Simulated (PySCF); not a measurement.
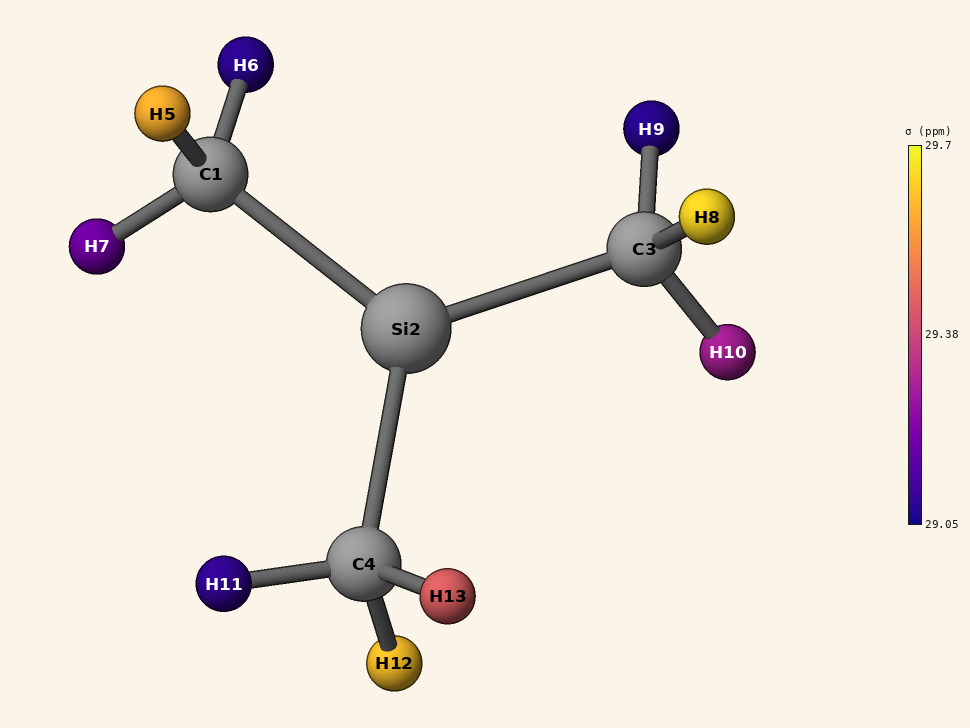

Atoms are coloured by their isotropic NMR shieldings (H only, the others grey). The species has charge +1 and is a spin singlet. Computed geometry: GFN2-xTB optimisation. No frequency run is at hand to confirm it as a minimum. Level of theory: GIAO PBE0/pcSseg-1 NMR shielding, non-relativistic, gas phase (PySCF 2.14.0).

List the isotropic NMR shieldings of the H atoms.

```json
{"atom": "H5", "σ (ppm)": "29.59"}
{"atom": "H6", "σ (ppm)": "29.09"}
{"atom": "H7", "σ (ppm)": "29.19"}
{"atom": "H8", "σ (ppm)": "29.65"}
{"atom": "H9", "σ (ppm)": "29.08"}
{"atom": "H10", "σ (ppm)": "29.29"}
{"atom": "H11", "σ (ppm)": "29.10"}
{"atom": "H12", "σ (ppm)": "29.62"}
{"atom": "H13", "σ (ppm)": "29.43"}
```

The geometry is semi-empirical. Around Si such bond lengths and angles can be off by a tenth of an ångström or more and by several degrees, and values that hang on the shape move with them.

Timing: the PBE0/pcSseg-1 NMR shielding run behind this (13 atoms in its input) needed 13 s (wall time) on one thread (processor not recorded).
